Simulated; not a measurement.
This input was run:

```
crystal:
  lattice:
    - [2.520514, 0.0, 0.0]
    - [1.260257, -3.597045, 0.0]
    - [0.0, 0.0, -6.638048]
  atoms:
    - { symbol: Rh, position: [0.2357, 0.5286, 0.636] }
    - { symbol: Rh, position: [0.7643, 0.4714, 0.136] }
    - { symbol: B, position: [0.636, 0.728, 0.419] }
    - { symbol: B, position: [0.364, 0.272, 0.919] }
    - { symbol: B, position: [0.9507, 0.0986, 0.642] }
    - { symbol: B, position: [0.0493, 0.9014, 0.142] }
    - { symbol: B, position: [0.6329, 0.7342, 0.841] }
    - { symbol: B, position: [0.3671, 0.2658, 0.341] }
  symmetry: { tolerance: 0.0003 }
kpoints:
  mp_grid: { grid: [11, 8, 4], shift: [0, 0, 0] }
  band_path:
    path:
      - [0.0, 0.0, 0.0]
      - [0.5, 0.5, 0.0]
      - [0.5, 0.5, 0.5]
      - [0.0, 0.0, 0.5]
      - [0.0, 0.5, 0.5]
    npoints: 13
magnetization:
  spin_polarized: false
scf:
  occupations: { method: fermi_dirac }
  lower_state_search: "off"
  max_iter: 200
hamiltonian:
  pseudopotentials: { kind: paw }
  xc: r2scan
basis:
  ecutwfc: 500
  fft_grid_basis: typed
output:
  forces: true
  stress: true
  eigenvalues: true
  bader: true
  populations: true
  elf: true
  write_potential: true
  volumetric_format: npy
  dos:
    e_range: [-12, 8]
    de: 0.05
    projected: { site_lists: { B: [B], Rh: [Rh] } }
checkpoint:
  read: saved_state
```

What will the band structure and density of states look like? The path is Γ–S–R–Z–T.

A metal: bands cross the Fermi level along this path. Bands cross the Fermi level on Γ–S and S–R, and not on R–Z and Z–T. At S the nearest levels lie 2.06 eV below and 0.07 eV above the Fermi level. The density of states at the Fermi level is about 1.9 per eV and cell (mean within 0.25 eV), or 0.23 per atom.

The structure was built from a prototype or by substitution, so it need not be a known phase. The atoms aren't at rest in this cell (largest force 4.6 eV/Å), so the relaxed material can differ. The cell is at 70 GPa in this functional.

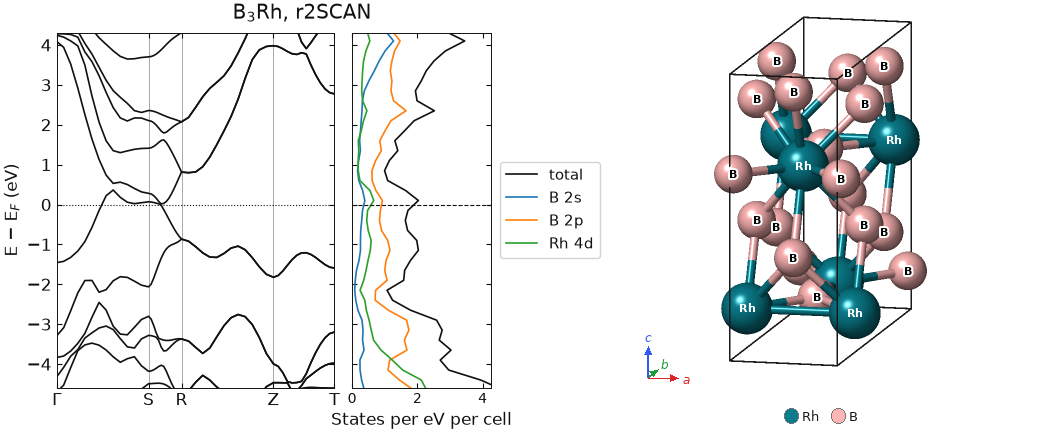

Band structure and density of states, beside the structure. Energies are counted from the Fermi level. The partial curves are projected on Löwdin-orthogonalised atomic shells.

Figure made from data computed with an electronic-structure code.

Time and hardware: the run behind this (8 atoms in its input) took 2.2 min (wall time) on one thread (processor not recorded). The program was a development build.
